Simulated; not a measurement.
**Molecular dynamics of Si3NH9 (part 1 of 5)**

- system: Si3NH9
- method: RKS PBE0-D4/6-31G

It belongs to a series of runs on one base structure; here: dynamics from the start. Figures and captions count atoms from 1; the log counts them from 0 in places.

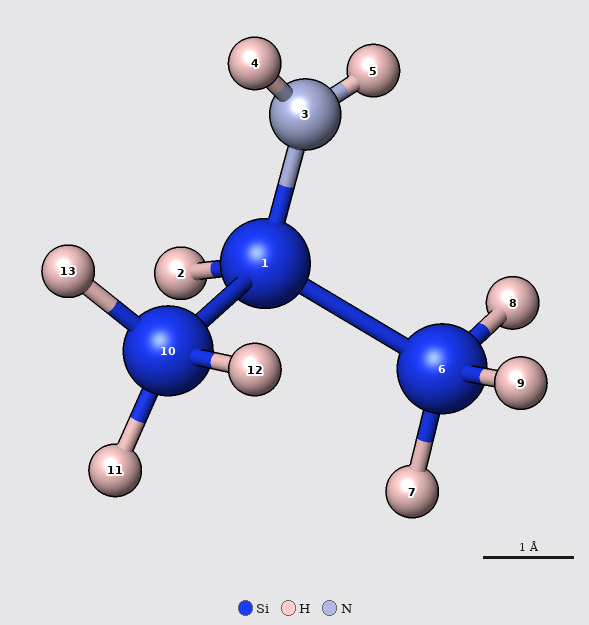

Figure 1. The structure as given in the input (ball-and-stick view, seen at a tilt; atoms are numbered from 1 in the order of the input). Bond lengths as drawn: H–N 1.01 Å, H–Si 1.50 to 1.52 Å, N–Si 1.77 Å and Si–Si 2.36 Å.

## The input
```yaml
crystal:
  periodic: [false, false, false]
  atoms:
    - { symbol: Si, position_ang: [0.049266, -0.031302, 0.020965] }
    - { symbol: H, position_ang: [-0.034578, -0.150212, 1.530916] }
    - { symbol: "N", position_ang: [1.70094, 0.081936, -0.613903] }
    - { symbol: H, position_ang: [2.259188, -0.731288, -0.815321] }
    - { symbol: H, position_ang: [2.197471, 0.955283, -0.677672] }
    - { symbol: Si, position_ang: [-1.117247, 1.920479, -0.605109] }
    - { symbol: H, position_ang: [-2.474104, 1.952268, 0.044995] }
    - { symbol: H, position_ang: [-0.362903, 3.153603, -0.180818] }
    - { symbol: H, position_ang: [-1.301649, 1.974426, -2.096953] }
    - { symbol: Si, position_ang: [-0.958505, -1.955318, -0.897999] }
    - { symbol: H, position_ang: [-2.282596, -2.223945, -0.234864] }
    - { symbol: H, position_ang: [-1.19088, -1.783063, -2.374112] }
    - { symbol: H, position_ang: [-0.079303, -3.162768, -0.699925] }
basis:
  gaussian: { orbitals: "6-31G" }
hamiltonian:
  xc: pbe0
  dispersion: d4
md:
  timestep: 0.5
  n_steps: 300
  ensemble: nvt_langevin
  temperature: 500.0
  initial_velocities: maxwell_boltzmann
  seed: 792107
  friction: 0.02
```

Hardware: 1 thread of Intel Xeon (Sapphire Rapids), 32 GiB of memory available, shared host.

Run as:
```bash
dft run input.yaml --threads 1 --pin off --max-ram 2048MiB --backend cpu --events-out ev --progress --plain --runs-dir out
```

## The program's output
```
Engine: dft, x86_64-unknown-linux-gnu
Functional definition: PBE0
  parameter a = 0.25
  parameter kappa = 0.804
  parameter beta = 0.06672455060314922
  exchange = (1 - a)*pbe_x(kappa = kappa, mu = beta*pi^2/3) + a*exact_x
  correlation = pbe_c(beta = beta)
887 factors; integrals over basis functions are off by at most 1.8e-4 eV
mean field evaluation 1: about -25249.0324 eV, gradient 4.8e1 eV
mean field evaluation 2: about -25241.5151 eV, gradient 7.2e1 eV
mean field evaluation 4: about -25253.6736 eV, gradient 1.0e0 eV
mean field evaluation 8: about -25253.6730 eV, gradient 8.2e-3 eV
mean field -25253.67300512 eV, -928.0553653837 hartree, gradient 6.4e-5 eV, S^2 0.000000; 0 other end points of the search recorded, 0 dependent functions left out
the calculation of the forces begins
reference -25253.67303765 eV, -928.0553665792 hartree; 29, 29 occupied and 37, 37 virtual orbitals, 887 factors
md step     0: t =     0.00 fs  T =   461.5 K  F+E_penalty+E_count = -25253.93668330 eV  E_kin = 0.775560 eV  (22 SCF iters)
these checks for a lower state are left out or cut short: starts, cluster_reference, orbital_swaps, neighbouring_geometries, increment
887 factors; integrals over basis functions are off by at most 1.8e-4 eV
mean field evaluation 16: about -25253.6647 eV, gradient 4.0e-2 eV
mean field -25253.66467449 eV, -928.0550592388 hartree, gradient 8.0e-5 eV, S^2 0.000000; 0 other end points of the search recorded, 0 dependent functions left out
the calculation of the forces begins
reference -25253.66470700 eV, -928.0550604335 hartree; 29, 29 occupied and 37, 37 virtual orbitals, 887 factors
md step     1: t =     0.50 fs  T =   445.0 K  F+E_penalty+E_count = -25253.92847082 eV  E_kin = 0.747827 eV  (23 SCF iters, 3 dispersion substeps)
[... from here on the SCF iterations and repeated set-up lines of each step are left out, up to the last step ...]
md step     2: t =     1.00 fs  T =   452.4 K  F+E_penalty+E_count = -25253.90541671 eV  E_kin = 0.760193 eV  (22 SCF iters, 3 dispersion substeps)
md step     3: t =     1.50 fs  T =   429.6 K  F+E_penalty+E_count = -25253.87098188 eV  E_kin = 0.721893 eV  (23 SCF iters, 3 dispersion substeps)
md step     4: t =     2.00 fs  T =   417.8 K  F+E_penalty+E_count = -25253.82950045 eV  E_kin = 0.702073 eV  (22 SCF iters, 3 dispersion substeps)
md step     5: t =     2.50 fs  T =   403.9 K  F+E_penalty+E_count = -25253.78709473 eV  E_kin = 0.678776 eV  (22 SCF iters, 3 dispersion substeps)
md step     6: t =     3.00 fs  T =   350.9 K  F+E_penalty+E_count = -25253.75016831 eV  E_kin = 0.589621 eV  (22 SCF iters, 3 dispersion substeps)
md step     7: t =     3.50 fs  T =   327.7 K  F+E_penalty+E_count = -25253.72145710 eV  E_kin = 0.550617 eV  (22 SCF iters, 3 dispersion substeps)
md step     8: t =     4.00 fs  T =   325.2 K  F+E_penalty+E_count = -25253.69929350 eV  E_kin = 0.546485 eV  (22 SCF iters, 3 dispersion substeps)
md step     9: t =     4.50 fs  T =   288.2 K  F+E_penalty+E_count = -25253.67859713 eV  E_kin = 0.484228 eV  (22 SCF iters, 3 dispersion substeps)
md step    10: t =     5.00 fs  T =   259.9 K  F+E_penalty+E_count = -25253.65733217 eV  E_kin = 0.436671 eV  (22 SCF iters, 3 dispersion substeps)
md step    11: t =     5.50 fs  T =   254.0 K  F+E_penalty+E_count = -25253.63828008 eV  E_kin = 0.426771 eV  (22 SCF iters, 3 dispersion substeps)
md step    12: t =     6.00 fs  T =   263.2 K  F+E_penalty+E_count = -25253.62123508 eV  E_kin = 0.442322 eV  (22 SCF iters, 3 dispersion substeps)
md step    13: t =     6.50 fs  T =   242.1 K  F+E_penalty+E_count = -25253.60633044 eV  E_kin = 0.406774 eV  (22 SCF iters, 3 dispersion substeps)
md step    14: t =     7.00 fs  T =   238.0 K  F+E_penalty+E_count = -25253.59210338 eV  E_kin = 0.399895 eV  (22 SCF iters, 3 dispersion substeps)
md step    15: t =     7.50 fs  T =   251.0 K  F+E_penalty+E_count = -25253.57729889 eV  E_kin = 0.421704 eV  (22 SCF iters, 3 dispersion substeps)
md step    16: t =     8.00 fs  T =   263.8 K  F+E_penalty+E_count = -25253.56131678 eV  E_kin = 0.443365 eV  (22 SCF iters, 3 dispersion substeps)
md step    17: t =     8.50 fs  T =   263.0 K  F+E_penalty+E_count = -25253.53792641 eV  E_kin = 0.442012 eV  (22 SCF iters, 3 dispersion substeps)
md step    18: t =     9.00 fs  T =   222.4 K  F+E_penalty+E_count = -25253.50882850 eV  E_kin = 0.373645 eV  (22 SCF iters, 3 dispersion substeps)
md step    19: t =     9.50 fs  T =   201.2 K  F+E_penalty+E_count = -25253.48220339 eV  E_kin = 0.338097 eV  (23 SCF iters, 3 dispersion substeps)
md step    20: t =    10.00 fs  T =   184.9 K  F+E_penalty+E_count = -25253.46372172 eV  E_kin = 0.310665 eV  (23 SCF iters, 3 dispersion substeps)
md step    21: t =    10.50 fs  T =   201.9 K  F+E_penalty+E_count = -25253.45412711 eV  E_kin = 0.339322 eV  (22 SCF iters, 3 dispersion substeps)
md step    22: t =    11.00 fs  T =   191.6 K  F+E_penalty+E_count = -25253.44851312 eV  E_kin = 0.322042 eV  (22 SCF iters, 3 dispersion substeps)
md step    23: t =    11.50 fs  T =   198.7 K  F+E_penalty+E_count = -25253.44680338 eV  E_kin = 0.333959 eV  (23 SCF iters, 3 dispersion substeps)
md step    24: t =    12.00 fs  T =   211.7 K  F+E_penalty+E_count = -25253.45133345 eV  E_kin = 0.355794 eV  (22 SCF iters, 3 dispersion substeps)
md step    25: t =    12.50 fs  T =   205.8 K  F+E_penalty+E_count = -25253.46521447 eV  E_kin = 0.345791 eV  (22 SCF iters, 3 dispersion substeps)
md step    26: t =    13.00 fs  T =   208.5 K  F+E_penalty+E_count = -25253.48727351 eV  E_kin = 0.350287 eV  (23 SCF iters, 3 dispersion substeps)
md step    27: t =    13.50 fs  T =   239.3 K  F+E_penalty+E_count = -25253.51415759 eV  E_kin = 0.402190 eV  (23 SCF iters, 3 dispersion substeps)
md step    28: t =    14.00 fs  T =   266.7 K  F+E_penalty+E_count = -25253.54592418 eV  E_kin = 0.448134 eV  (23 SCF iters, 3 dispersion substeps)
md step    29: t =    14.50 fs  T =   284.2 K  F+E_penalty+E_count = -25253.57941030 eV  E_kin = 0.477557 eV  (22 SCF iters, 3 dispersion substeps)
md step    30: t =    15.00 fs  T =   287.4 K  F+E_penalty+E_count = -25253.61211578 eV  E_kin = 0.482948 eV  (23 SCF iters, 3 dispersion substeps)
md step    31: t =    15.50 fs  T =   332.3 K  F+E_penalty+E_count = -25253.64340566 eV  E_kin = 0.558469 eV  (23 SCF iters, 3 dispersion substeps)
md step    32: t =    16.00 fs  T =   370.7 K  F+E_penalty+E_count = -25253.66889302 eV  E_kin = 0.622981 eV  (23 SCF iters, 3 dispersion substeps)
md step    33: t =    16.50 fs  T =   391.3 K  F+E_penalty+E_count = -25253.68504264 eV  E_kin = 0.657470 eV  (22 SCF iters, 3 dispersion substeps)
md step    34: t =    17.00 fs  T =   428.1 K  F+E_penalty+E_count = -25253.69201737 eV  E_kin = 0.719329 eV  (22 SCF iters, 3 dispersion substeps)
md step    35: t =    17.50 fs  T =   445.9 K  F+E_penalty+E_count = -25253.68876593 eV  E_kin = 0.749335 eV  (22 SCF iters, 3 dispersion substeps)
md step    36: t =    18.00 fs  T =   477.9 K  F+E_penalty+E_count = -25253.67221818 eV  E_kin = 0.803000 eV  (23 SCF iters, 3 dispersion substeps)
md step    37: t =    18.50 fs  T =   470.9 K  F+E_penalty+E_count = -25253.64504378 eV  E_kin = 0.791256 eV  (23 SCF iters, 3 dispersion substeps)
md step    38: t =    19.00 fs  T =   458.0 K  F+E_penalty+E_count = -25253.61081396 eV  E_kin = 0.769662 eV  (22 SCF iters, 3 dispersion substeps)
md step    39: t =    19.50 fs  T =   438.9 K  F+E_penalty+E_count = -25253.57570889 eV  E_kin = 0.737468 eV  (23 SCF iters, 3 dispersion substeps)
md step    40: t =    20.00 fs  T =   449.8 K  F+E_penalty+E_count = -25253.54761079 eV  E_kin = 0.755789 eV  (23 SCF iters, 3 dispersion substeps)
md step    41: t =    20.50 fs  T =   418.9 K  F+E_penalty+E_count = -25253.53106065 eV  E_kin = 0.703844 eV  (22 SCF iters, 3 dispersion substeps)
md step    42: t =    21.00 fs  T =   418.8 K  F+E_penalty+E_count = -25253.52579173 eV  E_kin = 0.703732 eV  (23 SCF iters, 3 dispersion substeps)
md step    43: t =    21.50 fs  T =   454.6 K  F+E_penalty+E_count = -25253.52026481 eV  E_kin = 0.763921 eV  (23 SCF iters, 3 dispersion substeps)
md step    44: t =    22.00 fs  T =   414.5 K  F+E_penalty+E_count = -25253.50851384 eV  E_kin = 0.696437 eV  (22 SCF iters, 3 dispersion substeps)
md step    45: t =    22.50 fs  T =   393.9 K  F+E_penalty+E_count = -25253.49764216 eV  E_kin = 0.661944 eV  (22 SCF iters, 3 dispersion substeps)
md step    46: t =    23.00 fs  T =   398.1 K  F+E_penalty+E_count = -25253.48586734 eV  E_kin = 0.668941 eV  (22 SCF iters, 3 dispersion substeps)
md step    47: t =    23.50 fs  T =   348.4 K  F+E_penalty+E_count = -25253.47201771 eV  E_kin = 0.585469 eV  (23 SCF iters, 3 dispersion substeps)
md step    48: t =    24.00 fs  T =   358.4 K  F+E_penalty+E_count = -25253.45734310 eV  E_kin = 0.602227 eV  (22 SCF iters, 3 dispersion substeps)
md step    49: t =    24.50 fs  T =   348.5 K  F+E_penalty+E_count = -25253.44488137 eV  E_kin = 0.585611 eV  (23 SCF iters, 3 dispersion substeps)
md step    50: t =    25.00 fs  T =   338.8 K  F+E_penalty+E_count = -25253.43221447 eV  E_kin = 0.569312 eV  (22 SCF iters, 3 dispersion substeps)
md step    51: t =    25.50 fs  T =   315.9 K  F+E_penalty+E_count = -25253.41687149 eV  E_kin = 0.530824 eV  (22 SCF iters, 3 dispersion substeps)
md step    52: t =    26.00 fs  T =   312.0 K  F+E_penalty+E_count = -25253.39834434 eV  E_kin = 0.524325 eV  (22 SCF iters, 3 dispersion substeps)
md step    53: t =    26.50 fs  T =   325.5 K  F+E_penalty+E_count = -25253.36920716 eV  E_kin = 0.546892 eV  (22 SCF iters, 3 dispersion substeps)
md step    54: t =    27.00 fs  T =   320.5 K  F+E_penalty+E_count = -25253.32739547 eV  E_kin = 0.538581 eV  (21 SCF iters, 3 dispersion substeps)
md step    55: t =    27.50 fs  T =   286.7 K  F+E_penalty+E_count = -25253.28117370 eV  E_kin = 0.481718 eV  (23 SCF iters, 3 dispersion substeps)
md step    56: t =    28.00 fs  T =   291.2 K  F+E_penalty+E_count = -25253.24730471 eV  E_kin = 0.489265 eV  (23 SCF iters, 3 dispersion substeps)
md step    57: t =    28.50 fs  T =   278.7 K  F+E_penalty+E_count = -25253.24403403 eV  E_kin = 0.468348 eV  (22 SCF iters, 3 dispersion substeps)
md step    58: t =    29.00 fs  T =   326.2 K  F+E_penalty+E_count = -25253.27470905 eV  E_kin = 0.548129 eV  (22 SCF iters, 3 dispersion substeps)
md step    59: t =    29.50 fs  T =   387.6 K  F+E_penalty+E_count = -25253.32253781 eV  E_kin = 0.651243 eV  (22 SCF iters, 3 dispersion substeps)
md step    60: t =    30.00 fs  T =   405.5 K  F+E_penalty+E_count = -25253.36677309 eV  E_kin = 0.681392 eV  (23 SCF iters, 3 dispersion substeps)
md step    61: t =    30.50 fs  T =   408.8 K  F+E_penalty+E_count = -25253.39361063 eV  E_kin = 0.687006 eV  (25 SCF iters, 3 dispersion substeps)
md step    62: t =    31.00 fs  T =   412.2 K  F+E_penalty+E_count = -25253.40204343 eV  E_kin = 0.692607 eV  (23 SCF iters, 3 dispersion substeps)
md step    63: t =    31.50 fs  T =   421.2 K  F+E_penalty+E_count = -25253.39831024 eV  E_kin = 0.707744 eV  (22 SCF iters, 3 dispersion substeps)
md step    64: t =    32.00 fs  T =   395.6 K  F+E_penalty+E_count = -25253.39477663 eV  E_kin = 0.664783 eV  (22 SCF iters, 3 dispersion substeps)
md step    65: t =    32.50 fs  T =   384.6 K  F+E_penalty+E_count = -25253.39739883 eV  E_kin = 0.646259 eV  (23 SCF iters, 3 dispersion substeps)
md step    66: t =    33.00 fs  T =   363.7 K  F+E_penalty+E_count = -25253.40730457 eV  E_kin = 0.611078 eV  (23 SCF iters, 3 dispersion substeps)
md step    67: t =    33.50 fs  T =   399.8 K  F+E_penalty+E_count = -25253.42672314 eV  E_kin = 0.671795 eV  (22 SCF iters, 3 dispersion substeps)
md step    68: t =    34.00 fs  T =   388.6 K  F+E_penalty+E_count = -25253.45638012 eV  E_kin = 0.653033 eV  (22 SCF iters, 3 dispersion substeps)
md step    69: t =    34.50 fs  T =   400.9 K  F+E_penalty+E_count = -25253.48430393 eV  E_kin = 0.673662 eV  (23 SCF iters, 3 dispersion substeps)
md step    70: t =    35.00 fs  T =   412.8 K  F+E_penalty+E_count = -25253.50265401 eV  E_kin = 0.693636 eV  (22 SCF iters, 3 dispersion substeps)
md step    71: t =    35.50 fs  T =   405.2 K  F+E_penalty+E_count = -25253.50789221 eV  E_kin = 0.680929 eV  (22 SCF iters, 3 dispersion substeps)
md step    72: t =    36.00 fs  T =   443.2 K  F+E_penalty+E_count = -25253.50194255 eV  E_kin = 0.744661 eV  (22 SCF iters, 3 dispersion substeps)
md step    73: t =    36.50 fs  T =   428.4 K  F+E_penalty+E_count = -25253.49469828 eV  E_kin = 0.719841 eV  (22 SCF iters, 3 dispersion substeps)
md step    74: t =    37.00 fs  T =   419.7 K  F+E_penalty+E_count = -25253.49710491 eV  E_kin = 0.705294 eV  (22 SCF iters, 3 dispersion substeps)
md step    75: t =    37.50 fs  T =   420.4 K  F+E_penalty+E_count = -25253.51247761 eV  E_kin = 0.706497 eV  (22 SCF iters, 3 dispersion substeps)
md step    76: t =    38.00 fs  T =   441.5 K  F+E_penalty+E_count = -25253.53079756 eV  E_kin = 0.741863 eV  (23 SCF iters, 3 dispersion substeps)
md step    77: t =    38.50 fs  T =   493.0 K  F+E_penalty+E_count = -25253.55290041 eV  E_kin = 0.828474 eV  (23 SCF iters, 3 dispersion substeps)
md step    78: t =    39.00 fs  T =   519.7 K  F+E_penalty+E_count = -25253.57578036 eV  E_kin = 0.873359 eV  (24 SCF iters, 3 dispersion substeps)
md step    79: t =    39.50 fs  T =   518.5 K  F+E_penalty+E_count = -25253.58592181 eV  E_kin = 0.871240 eV  (25 SCF iters, 3 dispersion substeps)
md step    80: t =    40.00 fs  T =   521.7 K  F+E_penalty+E_count = -25253.58290557 eV  E_kin = 0.876642 eV  (25 SCF iters, 3 dispersion substeps)
md step    81: t =    40.50 fs  T =   501.3 K  F+E_penalty+E_count = -25253.56782558 eV  E_kin = 0.842387 eV  (24 SCF iters, 3 dispersion substeps)
md step    82: t =    41.00 fs  T =   471.2 K  F+E_penalty+E_count = -25253.54009134 eV  E_kin = 0.791862 eV  (25 SCF iters, 3 dispersion substeps)
md step    83: t =    41.50 fs  T =   440.0 K  F+E_penalty+E_count = -25253.50595736 eV  E_kin = 0.739386 eV  (23 SCF iters, 3 dispersion substeps)
md step    84: t =    42.00 fs  T =   449.6 K  F+E_penalty+E_count = -25253.47742642 eV  E_kin = 0.755430 eV  (25 SCF iters, 3 dispersion substeps)
md step    85: t =    42.50 fs  T =   479.2 K  F+E_penalty+E_count = -25253.45541831 eV  E_kin = 0.805273 eV  (25 SCF iters, 3 dispersion substeps)
md step    86: t =    43.00 fs  T =   469.8 K  F+E_penalty+E_count = -25253.43794850 eV  E_kin = 0.789447 eV  (24 SCF iters, 3 dispersion substeps)
md step    87: t =    43.50 fs  T =   453.4 K  F+E_penalty+E_count = -25253.42014234 eV  E_kin = 0.761955 eV  (25 SCF iters, 3 dispersion substeps)
md step    88: t =    44.00 fs  T =   419.7 K  F+E_penalty+E_count = -25253.39663092 eV  E_kin = 0.705174 eV  (23 SCF iters, 3 dispersion substeps)
md step    89: t =    44.50 fs  T =   418.7 K  F+E_penalty+E_count = -25253.36714511 eV  E_kin = 0.703656 eV  (22 SCF iters, 3 dispersion substeps)
md step    90: t =    45.00 fs  T =   424.6 K  F+E_penalty+E_count = -25253.32783734 eV  E_kin = 0.713453 eV  (23 SCF iters, 3 dispersion substeps)
md step    91: t =    45.50 fs  T =   411.1 K  F+E_penalty+E_count = -25253.28685596 eV  E_kin = 0.690750 eV  (23 SCF iters, 3 dispersion substeps)
md step    92: t =    46.00 fs  T =   390.5 K  F+E_penalty+E_count = -25253.26606454 eV  E_kin = 0.656128 eV  (22 SCF iters, 3 dispersion substeps)
md step    93: t =    46.50 fs  T =   397.1 K  F+E_penalty+E_count = -25253.27238127 eV  E_kin = 0.667235 eV  (23 SCF iters, 3 dispersion substeps)
md step    94: t =    47.00 fs  T =   431.0 K  F+E_penalty+E_count = -25253.29458390 eV  E_kin = 0.724265 eV  (22 SCF iters, 3 dispersion substeps)
md step    95: t =    47.50 fs  T =   421.7 K  F+E_penalty+E_count = -25253.30692280 eV  E_kin = 0.708614 eV  (22 SCF iters, 3 dispersion substeps)
md step    96: t =    48.00 fs  T =   427.3 K  F+E_penalty+E_count = -25253.29445521 eV  E_kin = 0.718088 eV  (23 SCF iters, 3 dispersion substeps)
md step    97: t =    48.50 fs  T =   375.5 K  F+E_penalty+E_count = -25253.26163817 eV  E_kin = 0.631054 eV  (23 SCF iters, 3 dispersion substeps)
md step    98: t =    49.00 fs  T =   341.9 K  F+E_penalty+E_count = -25253.22261682 eV  E_kin = 0.574494 eV  (23 SCF iters, 3 dispersion substeps)
md step    99: t =    49.50 fs  T =   316.1 K  F+E_penalty+E_count = -25253.19222941 eV  E_kin = 0.531084 eV  (23 SCF iters, 3 dispersion substeps)
md step   100: t =    50.00 fs  T =   332.5 K  F+E_penalty+E_count = -25253.18370689 eV  E_kin = 0.558661 eV  (25 SCF iters, 3 dispersion substeps)
md step   101: t =    50.50 fs  T =   363.4 K  F+E_penalty+E_count = -25253.19706565 eV  E_kin = 0.610589 eV  (25 SCF iters, 3 dispersion substeps)
md step   102: t =    51.00 fs  T =   396.6 K  F+E_penalty+E_count = -25253.22808654 eV  E_kin = 0.666477 eV  (24 SCF iters, 3 dispersion substeps)
md step   103: t =    51.50 fs  T =   423.8 K  F+E_penalty+E_count = -25253.27218186 eV  E_kin = 0.712155 eV  (24 SCF iters, 3 dispersion substeps)
md step   104: t =    52.00 fs  T =   434.8 K  F+E_penalty+E_count = -25253.31784457 eV  E_kin = 0.730612 eV  (25 SCF iters, 3 dispersion substeps)
md step   105: t =    52.50 fs  T =   428.5 K  F+E_penalty+E_count = -25253.35539831 eV  E_kin = 0.720011 eV  (25 SCF iters, 3 dispersion substeps)
md step   106: t =    53.00 fs  T =   423.9 K  F+E_penalty+E_count = -25253.37856445 eV  E_kin = 0.712339 eV  (25 SCF iters, 3 dispersion substeps)
md step   107: t =    53.50 fs  T =   441.1 K  F+E_penalty+E_count = -25253.38225662 eV  E_kin = 0.741295 eV  (24 SCF iters, 3 dispersion substeps)
md step   108: t =    54.00 fs  T =   432.2 K  F+E_penalty+E_count = -25253.36513828 eV  E_kin = 0.726298 eV  (24 SCF iters, 3 dispersion substeps)
md step   109: t =    54.50 fs  T =   427.5 K  F+E_penalty+E_count = -25253.34362607 eV  E_kin = 0.718410 eV  (25 SCF iters, 3 dispersion substeps)
md step   110: t =    55.00 fs  T =   404.2 K  F+E_penalty+E_count = -25253.33913914 eV  E_kin = 0.679274 eV  (24 SCF iters, 3 dispersion substeps)
md step   111: t =    55.50 fs  T =   438.5 K  F+E_penalty+E_count = -25253.36681528 eV  E_kin = 0.736777 eV  (25 SCF iters, 3 dispersion substeps)
md step   112: t =    56.00 fs  T =   510.3 K  F+E_penalty+E_count = -25253.41443966 eV  E_kin = 0.857525 eV  (25 SCF iters, 3 dispersion substeps)
md step   113: t =    56.50 fs  T =   531.6 K  F+E_penalty+E_count = -25253.46077332 eV  E_kin = 0.893218 eV  (25 SCF iters, 3 dispersion substeps)
md step   114: t =    57.00 fs  T =   578.9 K  F+E_penalty+E_count = -25253.49224088 eV  E_kin = 0.972795 eV  (25 SCF iters, 3 dispersion substeps)
md step   115: t =    57.50 fs  T =   547.3 K  F+E_penalty+E_count = -25253.49600077 eV  E_kin = 0.919655 eV  (24 SCF iters, 3 dispersion substeps)
md step   116: t =    58.00 fs  T =   551.8 K  F+E_penalty+E_count = -25253.48226779 eV  E_kin = 0.927267 eV  (25 SCF iters, 3 dispersion substeps)
md step   117: t =    58.50 fs  T =   532.8 K  F+E_penalty+E_count = -25253.47288516 eV  E_kin = 0.895248 eV  (24 SCF iters, 3 dispersion substeps)
md step   118: t =    59.00 fs  T =   537.1 K  F+E_penalty+E_count = -25253.47723501 eV  E_kin = 0.902495 eV  (24 SCF iters, 3 dispersion substeps)
md step   119: t =    59.50 fs  T =   576.9 K  F+E_penalty+E_count = -25253.49906518 eV  E_kin = 0.969448 eV  (25 SCF iters, 3 dispersion substeps)
md step   120: t =    60.00 fs  T =   620.2 K  F+E_penalty+E_count = -25253.53301226 eV  E_kin = 1.042241 eV  (24 SCF iters, 3 dispersion substeps)
md step   121: t =    60.50 fs  T =   622.1 K  F+E_penalty+E_count = -25253.56963770 eV  E_kin = 1.045345 eV  (24 SCF iters, 3 dispersion substeps)
md step   122: t =    61.00 fs  T =   609.2 K  F+E_penalty+E_count = -25253.60446767 eV  E_kin = 1.023611 eV  (24 SCF iters, 3 dispersion substeps)
```

Run time: the PBE0-D4/6-31G dynamics run behind this (13 atoms in its input) took 15 min on one thread of Intel Xeon Platinum 8488C (Sapphire Rapids). The machine was shared, and the program was a development build.
